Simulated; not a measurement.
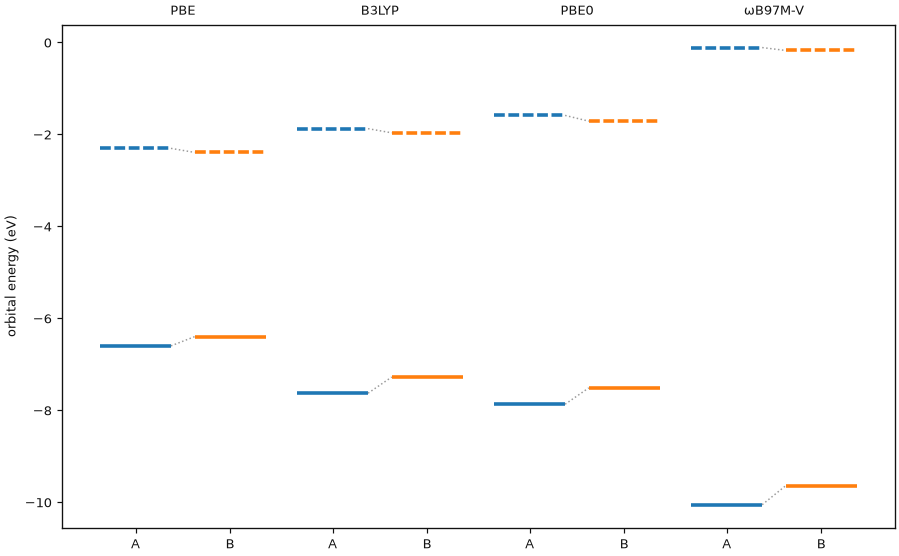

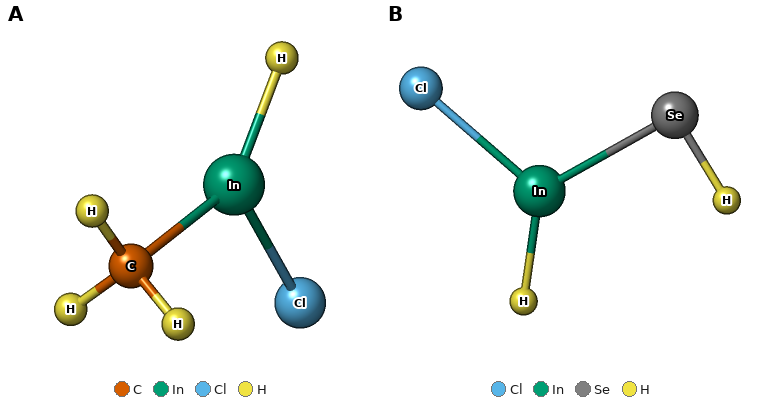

One change: A, CH₄ClIn (SMILES [CH3][InH][Cl]), becomes B, InH₂SeCl (SMILES [Cl][InH][SeH]). CH₃ on In is replaced by SeH. HOMO (solid) and LUMO (dashed) computed in def2-TZVPP at PBE0-D4/def2-TZVP geometries, both minima by their frequencies, gas phase.

Q: What does the change do to HOMO and LUMO?

A: PBE: the HOMO rises by 0.20 eV, the LUMO falls by 0.09 eV, and the separation goes from 4.30 to 4.01 eV. B3LYP: the HOMO rises by 0.35 eV, the LUMO falls by 0.09 eV, and the separation goes from 5.75 to 5.31 eV. PBE0: the HOMO rises by 0.36 eV, the LUMO falls by 0.13 eV, and the separation goes from 6.28 to 5.80 eV. ωB97M-V: the HOMO rises by 0.42 eV, the LUMO falls by 0.06 eV, and the separation goes from 9.94 to 9.46 eV.

Q: Do the functionals agree on the effect?

A: They agree on the direction for both levels; the HOMO shift lies between 0.20 and 0.42 eV and the LUMO shift between −0.13 and −0.06 eV, while the separations themselves differ by up to 5.6 eV between functionals.

Caveats: core potentials past krypton; spin-orbit coupling is left out, and with In it can shift these values.
